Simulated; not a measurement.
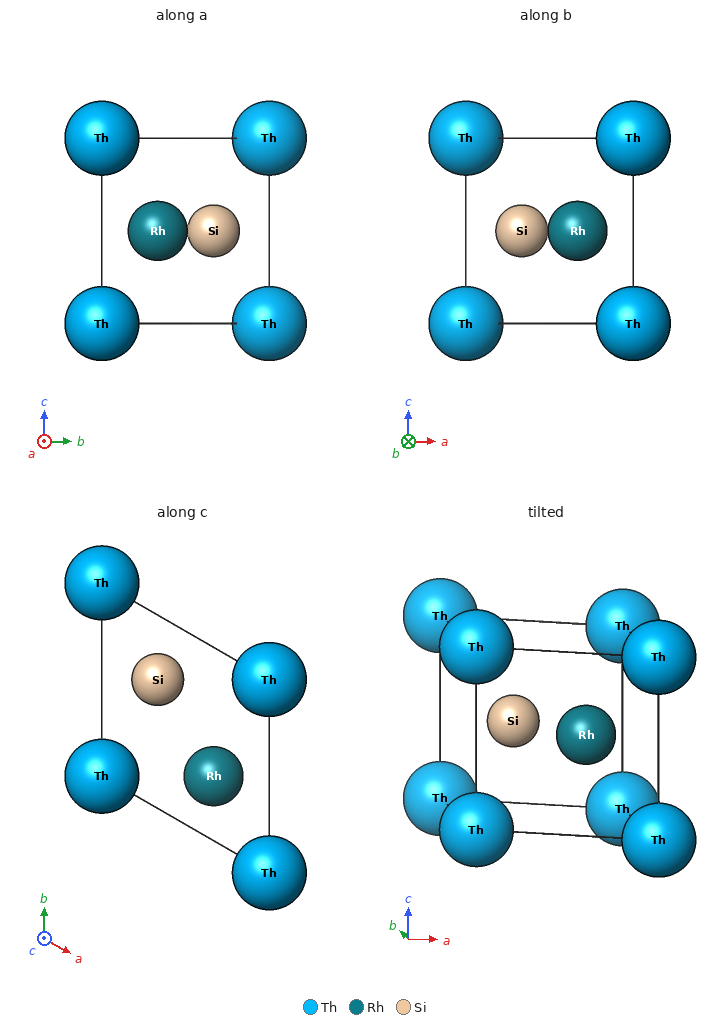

The crystal in a spheres-only representation, seen along the a axis, along the b axis, along the c axis and slightly off an axis. The wireframe shows the conventional unit cell.

Lattice parameters: a = 4.225 Å, b = 4.225 Å, c = 4.051 Å, α = 90.00°, β = 90.00°, γ = 120.00°. Put a along x and b in the xy plane.

**From the views, write a POSCAR file.**

```
Th Rh Si
1.0
     4.225    0.000    0.000
    -2.113    3.659    0.000
     0.000    0.000    4.051
Th Rh Si
1 1 1
Direct
  0.0000 0.0000 0.0000
  0.6667 0.3333 0.5000
  0.3333 0.6667 0.5000
```

The structure comes from a structure type filled with these elements by a generator (whether the compound takes this form wasn't checked). The geometry comes from a coarse first relaxation with DFT PBE, scalar-relativistic, plane waves, PAW.

The PBE fixed-volume relaxation behind this (3 atoms in its input) took 13 s on 2 threads (processor not recorded). The program was a development build.
